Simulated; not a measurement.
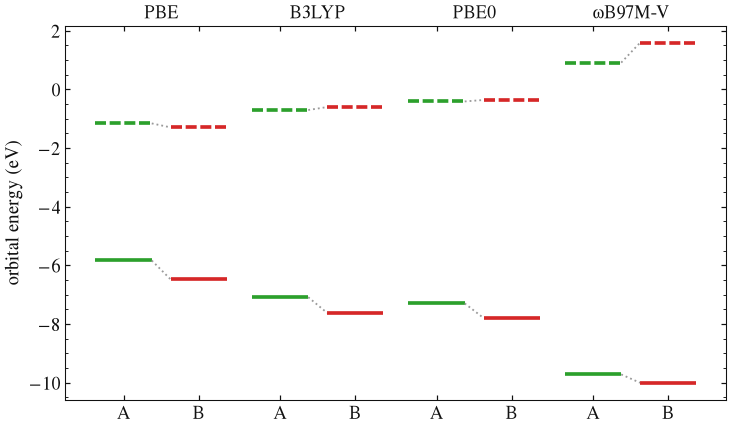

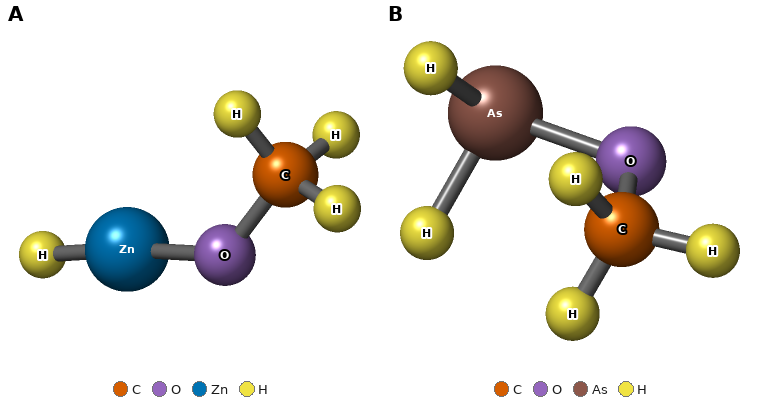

One change: A, CH₄OZn (SMILES C[O][ZnH]), becomes B, CH₅AsO (SMILES CO[AsH2]). ZnH on O is replaced by AsH₂. HOMO (solid) and LUMO (dashed) computed in def2-TZVPP at PBE0-D4/def2-TZVP geometries, both minima by their frequencies, gas phase. Empty levels above zero depend strongly on the basis.

What does the change do to HOMO and LUMO?

Answer. PBE: the HOMO falls by 0.64 eV, the LUMO falls by 0.13 eV, and the separation goes from 4.67 to 5.18 eV. B3LYP: the HOMO falls by 0.53 eV, the LUMO rises by 0.10 eV, and the separation goes from 6.38 to 7.01 eV. PBE0: the HOMO falls by 0.50 eV, the LUMO rises by 0.05 eV, and the separation goes from 6.89 to 7.43 eV. ωB97M-V: the HOMO falls by 0.28 eV, the LUMO rises by 0.68 eV, and the separation goes from 10.63 to 11.59 eV.

Do the functionals agree on the effect?

Answer. Not on every direction; the HOMO shift lies between −0.64 and −0.28 eV and the LUMO shift between −0.13 and 0.68 eV, while the separations themselves differ by up to 6.4 eV between functionals.
